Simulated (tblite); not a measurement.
**C4H4P (charge −1): geometry relaxation**

System: C4H4P, charge −1, SMILES c1cc[p-]c1.
Method: GFN2-xTB geometry optimisation, gas phase (tblite 0.8.0).

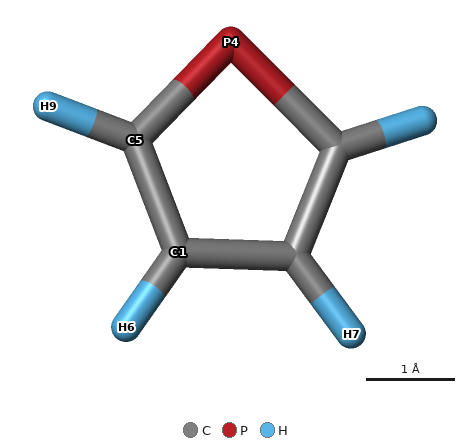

The starting structure (stick view, seen at a tilt; atoms are numbered from 1 in the order of the input). Bond lengths as drawn: C–C 1.36 to 1.38 Å, C–H 1.06 to 1.10 Å and C–P 1.65 to 1.72 Å.

**The input**
```
{"job": {"kind": "relax", "xc": "GFN2-xTB", "basis": "xTB"}, "charge": -1, "multiplicity": 1}
C     -0.727600    -0.684300    -0.050000
C      0.627000    -0.764300    -0.057600
C      1.231400     0.471700     0.038300
P      0.079000     1.745000     0.101600
C     -1.136500     0.635800     0.040900
H     -1.410100    -1.531000    -0.109600
H      1.227700    -1.679800    -0.107300
H      2.254800     0.761800     0.062400
H     -2.132000     1.051200     0.056300
```

The first line tells a small driver script what to run in tblite; the rest is the geometry in Å.

Run on 1 CPU thread, shared host.

Run as:
```bash
OMP_NUM_THREADS=1 python <driver script> task.json out
```

**What the program printed**
```
step      E/eV     max force
  0    -361.16614    3.536
  1    -361.35201    1.206
  2    -361.38927    0.806
  3    -361.43281    0.472
  4    -361.45146    0.479
  5    -361.46871    0.425
  6    -361.47875    0.201
  7    -361.48253    0.161
  8    -361.48372    0.096
  9    -361.48439    0.071
 10    -361.48472    0.037
 11    -361.48484    0.021
 12    -361.48486    0.016
 13    -361.48487    0.015
 14    -361.48489    0.014
 15    -361.48491    0.013
 16    -361.48491    0.006
```

**Trajectory as extended XYZ (Å, eV, eV/Å), 17 frames, from step=0 to step=16**
```
9
Properties=species:S:1:pos:R:3:forces:R:3 step=0 energy=-361.16614
C    -0.7276   -0.6843   -0.0500   -1.7110  -0.1280  -0.0230
C     0.6270   -0.7643   -0.0576    2.1640  -0.5020   0.0630
C     1.2314    0.4717    0.0383    0.1240   0.1680  -0.0530
P     0.0790    1.7450    0.1016    2.2060   2.7540   0.2240
C    -1.1365    0.6358    0.0409   -2.7460  -1.4930  -0.1510
H    -1.4101   -1.5310   -0.1096    0.0480   0.0800   0.0110
H     1.2277   -1.6798   -0.1073   -0.2770   0.0820  -0.0110
H     2.2548    0.7618    0.0624    0.7820  -0.4300  -0.0370
H    -2.1320    1.0512    0.0563   -0.5900  -0.5300  -0.0240
9
Properties=species:S:1:pos:R:3:forces:R:3 step=1 energy=-361.35201
C    -0.7521   -0.6861   -0.0504    0.6840   0.2640   0.0060
C     0.6579   -0.7715   -0.0567   -0.5570   0.5620   0.1070
C     1.2332    0.4741    0.0375    0.2300   0.1420  -0.0450
P     0.1105    1.7843    0.1048   -0.1770   0.1160   0.0650
C    -1.1758    0.6145    0.0387    0.4800   0.4250  -0.0290
H    -1.4094   -1.5299   -0.1095   -0.2640  -0.3710  -0.0200
H     1.2237   -1.6786   -0.1074    0.1670  -0.4440  -0.0340
H     2.2659    0.7556    0.0619    0.6130  -0.4350  -0.0350
H    -2.1404    1.0436    0.0559   -1.1780  -0.2590  -0.0140
9
Properties=species:S:1:pos:R:3:forces:R:3 step=2 energy=-361.38927
C    -0.7456   -0.6829   -0.0503    0.0680   0.0460  -0.0060
C     0.6537   -0.7649   -0.0553    0.0200   0.0790   0.0660
C     1.2363    0.4762    0.0368    0.2670   0.2970  -0.0250
P     0.1113    1.7897    0.1059   -0.1360   0.0110   0.0520
C    -1.1734    0.6179    0.0381    0.0640   0.5740  -0.0170
H    -1.4128   -1.5346   -0.1097   -0.0170  -0.0700   0.0000
H     1.2255   -1.6843   -0.1079   -0.0440  -0.0900  -0.0120
H     2.2750    0.7494    0.0614    0.4700  -0.4370  -0.0370
H    -2.1565    1.0395    0.0557   -0.6930  -0.4110  -0.0210
9
Properties=species:S:1:pos:R:3:forces:R:3 step=3 energy=-361.43281
C    -0.7411   -0.6790   -0.0505   -0.3010   0.3070   0.0190
C     0.6545   -0.7580   -0.0520    0.2870   0.0040   0.0300
C     1.2470    0.4869    0.0354    0.0790   0.0510  -0.0170
P     0.1117    1.7991    0.1088    0.0090  -0.0410   0.0310
C    -1.1741    0.6351    0.0369   -0.3200   0.0220  -0.0370
H    -1.4159   -1.5404   -0.1099    0.2130   0.2460   0.0200
H     1.2252   -1.6914   -0.1086   -0.1850   0.2250   0.0130
H     2.2976    0.7307    0.0598    0.2490  -0.3440  -0.0320
H    -2.1912    1.0231    0.0549   -0.0300  -0.4700  -0.0260
9
Properties=species:S:1:pos:R:3:forces:R:3 step=4 energy=-361.45146
C    -0.7419   -0.6699   -0.0502   -0.1970   0.1300   0.0130
C     0.6579   -0.7519   -0.0496    0.1170  -0.0250   0.0020
C     1.2536    0.4923    0.0343    0.0940  -0.0040  -0.0010
P     0.1125    1.8043    0.1109    0.0150  -0.0770   0.0140
C    -1.1793    0.6425    0.0355   -0.3480  -0.0370  -0.0250
H    -1.4147   -1.5400   -0.1097    0.2910   0.3800   0.0280
H     1.2225   -1.6925   -0.1088   -0.2120   0.3160   0.0230
H     2.3145    0.7146    0.0584    0.0360  -0.2730  -0.0290
H    -2.2115    1.0066    0.0540    0.2050  -0.4090  -0.0260
9
Properties=species:S:1:pos:R:3:forces:R:3 step=5 energy=-361.46871
C    -0.7428   -0.6590   -0.0496   -0.0480   0.0410   0.0110
C     0.6596   -0.7446   -0.0471   -0.0220   0.0150  -0.0210
C     1.2623    0.4970    0.0332   -0.0230  -0.0610   0.0150
P     0.1130    1.8078    0.1133    0.0020  -0.1000  -0.0030
C    -1.1890    0.6495    0.0336   -0.0810  -0.1170  -0.0090
H    -1.4084   -1.5329   -0.1090    0.2440   0.3470   0.0240
H     1.2165   -1.6885   -0.1086   -0.1870   0.2970   0.0260
H     2.3316    0.6936    0.0565   -0.1090  -0.1680  -0.0220
H    -2.2291    0.9831    0.0526    0.2240  -0.2530  -0.0210
9
Properties=species:S:1:pos:R:3:forces:R:3 step=6 energy=-361.47875
C    -0.7432   -0.6509   -0.0490    0.1150  -0.0450   0.0040
C     0.6593   -0.7391   -0.0460   -0.1150   0.0450  -0.0270
C     1.2665    0.4984    0.0328   -0.0640  -0.0370   0.0240
P     0.1126    1.8073    0.1146    0.0040  -0.0240  -0.0070
C    -1.1946    0.6513    0.0324    0.0970  -0.0560   0.0080
H    -1.4003   -1.5223   -0.1082    0.1020   0.1730   0.0120
H     1.2095   -1.6807   -0.1080   -0.1060   0.1580   0.0180
H     2.3398    0.6777    0.0549   -0.1600  -0.0920  -0.0170
H    -2.2360    0.9643    0.0514    0.1270  -0.1220  -0.0150
9
Properties=species:S:1:pos:R:3:forces:R:3 step=7 energy=-361.48253
C    -0.7416   -0.6484   -0.0487    0.1030  -0.0220   0.0020
C     0.6573   -0.7363   -0.0461   -0.0610   0.0430  -0.0220
C     1.2666    0.4980    0.0331   -0.0810   0.0100   0.0230
P     0.1123    1.8060    0.1149    0.0120   0.0460  -0.0040
C    -1.1949    0.6508    0.0321    0.1600  -0.0110   0.0140
H    -1.3950   -1.5147   -0.1076   -0.0140   0.0130   0.0010
H     1.2046   -1.6743   -0.1074   -0.0310   0.0280   0.0090
H     2.3394    0.6700    0.0540   -0.1150  -0.0540  -0.0120
H    -2.2352    0.9548    0.0506    0.0280  -0.0540  -0.0110
9
Properties=species:S:1:pos:R:3:forces:R:3 step=8 energy=-361.48372
C    -0.7400   -0.6483   -0.0485    0.0440  -0.0160  -0.0010
C     0.6561   -0.7354   -0.0467   -0.0070   0.0220  -0.0140
C     1.2649    0.4980    0.0337   -0.0550   0.0310   0.0180
P     0.1124    1.8062    0.1148    0.0150   0.0780   0.0000
C    -1.1923    0.6501    0.0323    0.0920   0.0240   0.0140
H    -1.3936   -1.5122   -0.1074   -0.0460  -0.0350  -0.0020
H     1.2027   -1.6717   -0.1071    0.0060  -0.0260   0.0030
H     2.3365    0.6676    0.0536   -0.0640  -0.0380  -0.0100
H    -2.2331    0.9517    0.0502    0.0160  -0.0410  -0.0090
9
Properties=species:S:1:pos:R:3:forces:R:3 step=9 energy=-361.48439
C    -0.7386   -0.6488   -0.0485   -0.0220   0.0050  -0.0020
C     0.6557   -0.7348   -0.0473    0.0300  -0.0070  -0.0070
C     1.2628    0.4985    0.0344   -0.0230   0.0350   0.0120
P     0.1128    1.8078    0.1147    0.0080   0.0700   0.0030
C    -1.1894    0.6502    0.0327    0.0240   0.0230   0.0100
H    -1.3938   -1.5115   -0.1074   -0.0430  -0.0350  -0.0020
H     1.2018   -1.6708   -0.1068    0.0240  -0.0360   0.0010
H     2.3334    0.6659    0.0532   -0.0160  -0.0230  -0.0070
H    -2.2311    0.9495    0.0499    0.0180  -0.0330  -0.0070
9
Properties=species:S:1:pos:R:3:forces:R:3 step=10 energy=-361.48472
C    -0.7382   -0.6489   -0.0485   -0.0360   0.0040  -0.0020
C     0.6559   -0.7346   -0.0478    0.0260  -0.0120  -0.0020
C     1.2614    0.4995    0.0350   -0.0040   0.0160   0.0050
P     0.1132    1.8101    0.1147   -0.0010   0.0370   0.0030
C    -1.1874    0.6506    0.0331   -0.0170   0.0180   0.0070
H    -1.3947   -1.5118   -0.1074   -0.0250  -0.0100  -0.0010
H     1.2018   -1.6710   -0.1067    0.0260  -0.0220   0.0000
H     2.3317    0.6644    0.0528    0.0100  -0.0080  -0.0050
H    -2.2300    0.9476    0.0496    0.0210  -0.0230  -0.0050
9
Properties=species:S:1:pos:R:3:forces:R:3 step=11 energy=-361.48484
C    -0.7384   -0.6488   -0.0486   -0.0200   0.0070  -0.0020
C     0.6562   -0.7344   -0.0479    0.0070  -0.0120   0.0000
C     1.2609    0.5002    0.0353    0.0040   0.0030   0.0020
P     0.1134    1.8117    0.1148   -0.0050   0.0060   0.0020
C    -1.1869    0.6512    0.0334   -0.0120   0.0020   0.0040
H    -1.3955   -1.5120   -0.1074   -0.0130   0.0080   0.0000
H     1.2022   -1.6715   -0.1066    0.0190  -0.0020   0.0010
H     2.3314    0.6634    0.0526    0.0110   0.0000  -0.0040
H    -2.2297    0.9462    0.0493    0.0100  -0.0100  -0.0040
9
Properties=species:S:1:pos:R:3:forces:R:3 step=12 energy=-361.48486
C    -0.7387   -0.6486   -0.0486   -0.0030  -0.0020  -0.0020
C     0.6563   -0.7345   -0.0479   -0.0020  -0.0020   0.0010
C     1.2609    0.5004    0.0353    0.0010  -0.0060   0.0010
P     0.1133    1.8121    0.1149   -0.0030  -0.0050   0.0010
C    -1.1870    0.6514    0.0335   -0.0040   0.0000   0.0030
H    -1.3959   -1.5119   -0.1074   -0.0100   0.0120   0.0000
H     1.2026   -1.6716   -0.1066    0.0140   0.0040   0.0010
H     2.3317    0.6630    0.0524    0.0050   0.0020  -0.0030
H    -2.2297    0.9456    0.0492    0.0020  -0.0040  -0.0030
9
Properties=species:S:1:pos:R:3:forces:R:3 step=13 energy=-361.48487
C    -0.7389   -0.6485   -0.0486    0.0060  -0.0010  -0.0010
C     0.6563   -0.7345   -0.0479   -0.0050  -0.0010   0.0010
C     1.2609    0.5004    0.0354    0.0010  -0.0040   0.0010
P     0.1132    1.8122    0.1150    0.0000  -0.0080   0.0010
C    -1.1871    0.6515    0.0336    0.0040  -0.0040   0.0020
H    -1.3962   -1.5116   -0.1074   -0.0100   0.0110   0.0000
H     1.2031   -1.6716   -0.1065    0.0090   0.0080   0.0010
H     2.3320    0.6629    0.0523   -0.0010   0.0010  -0.0030
H    -2.2297    0.9453    0.0491   -0.0040  -0.0010  -0.0020
9
Properties=species:S:1:pos:R:3:forces:R:3 step=14 energy=-361.48489
C    -0.7390   -0.6485   -0.0487    0.0130  -0.0050   0.0000
C     0.6563   -0.7347   -0.0479   -0.0030   0.0040   0.0010
C     1.2610    0.5003    0.0355   -0.0010  -0.0050   0.0000
P     0.1131    1.8122    0.1150    0.0040  -0.0080   0.0010
C    -1.1872    0.6515    0.0337    0.0070  -0.0040   0.0010
H    -1.3969   -1.5111   -0.1074   -0.0090   0.0070   0.0000
H     1.2038   -1.6714   -0.1065    0.0040   0.0080   0.0010
H     2.3322    0.6628    0.0521   -0.0060   0.0010  -0.0020
H    -2.2297    0.9449    0.0489   -0.0090   0.0020  -0.0020
9
Properties=species:S:1:pos:R:3:forces:R:3 step=15 energy=-361.48491
C    -0.7390   -0.6486   -0.0488    0.0120  -0.0030   0.0020
C     0.6562   -0.7349   -0.0479    0.0000   0.0030   0.0010
C     1.2609    0.5001    0.0356    0.0000   0.0000   0.0000
P     0.1131    1.8120    0.1152    0.0060  -0.0050   0.0020
C    -1.1871    0.6514    0.0340    0.0070  -0.0050  -0.0010
H    -1.3978   -1.5104   -0.1074   -0.0060   0.0010  -0.0010
H     1.2047   -1.6711   -0.1063   -0.0010   0.0060   0.0010
H     2.3322    0.6629    0.0519   -0.0080  -0.0010  -0.0020
H    -2.2296    0.9446    0.0487   -0.0100   0.0030  -0.0010
9
Properties=species:S:1:pos:R:3:forces:R:3 step=16 energy=-361.48491
C    -0.7389   -0.6487   -0.0488    0.0050  -0.0030   0.0020
C     0.6563   -0.7350   -0.0478    0.0020   0.0030   0.0010
C     1.2609    0.5000    0.0356   -0.0010   0.0000  -0.0010
P     0.1132    1.8118    0.1153    0.0040  -0.0010   0.0020
C    -1.1869    0.6512    0.0341    0.0020  -0.0010  -0.0020
H    -1.3985   -1.5099   -0.1074   -0.0020  -0.0010  -0.0010
H     1.2053   -1.6708   -0.1063   -0.0020   0.0020   0.0000
H     2.3320    0.6629    0.0517   -0.0040  -0.0010  -0.0010
H    -2.2297    0.9445    0.0485   -0.0040   0.0020   0.0000
```

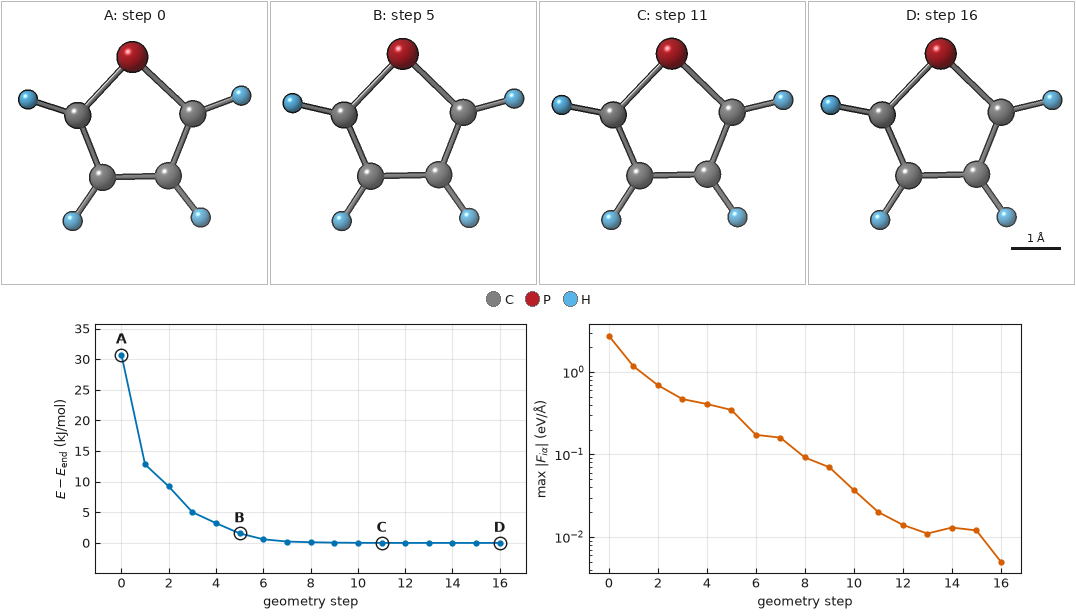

Frames of the relaxation (ball-and-stick view, seen on its broad side) above the curves, on which the letters mark them (steps are counted from 0).

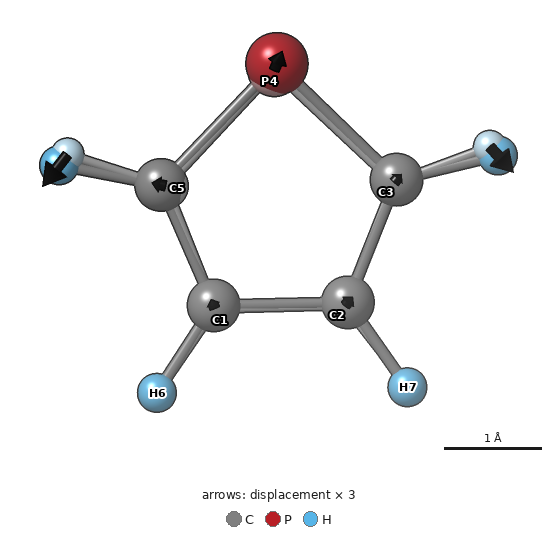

Start (faint) and end (solid) with the displacements as black arrows, magnified 3 times (ball-and-stick view, seen on its broad side). The two geometries are laid on each other by the best rigid fit. After 16 geometry steps the energy has fallen by 30.8 kJ/mol. The largest force component goes from 2.8 to 0.005 eV/Å. H9 moves most after the best rigid fit: 0.15 Å. Largest moves by element: H 0.15 Å, P 0.08 Å, C 0.05 Å. Distances before and after: P4–C5 1.647 → 1.745 Å, C1–C2 1.357 → 1.398 Å, C3–P4 1.719 → 1.745 Å, C3–H8 1.064 → 1.084 Å. Among the angles that change: P4–C5–H9 114.9° → 122.5°, C2–C3–H8 131.9° → 124.7°, P4–C3–H8 116.2° → 122.4°. (Atoms are counted from 1 in the order of the input.)

**Results in brief**

| quantity | value |
| --- | --- |
| outcome | converged |
| total energy | −361.4849 eV |
| peak memory | 0.18 GiB |

Time and hardware: the GFN2-xTB geometry optimisation behind this (9 atoms in its input) needed 0.06 s on one thread of Arm Neoverse V1. The machine was shared, so the time is rough.
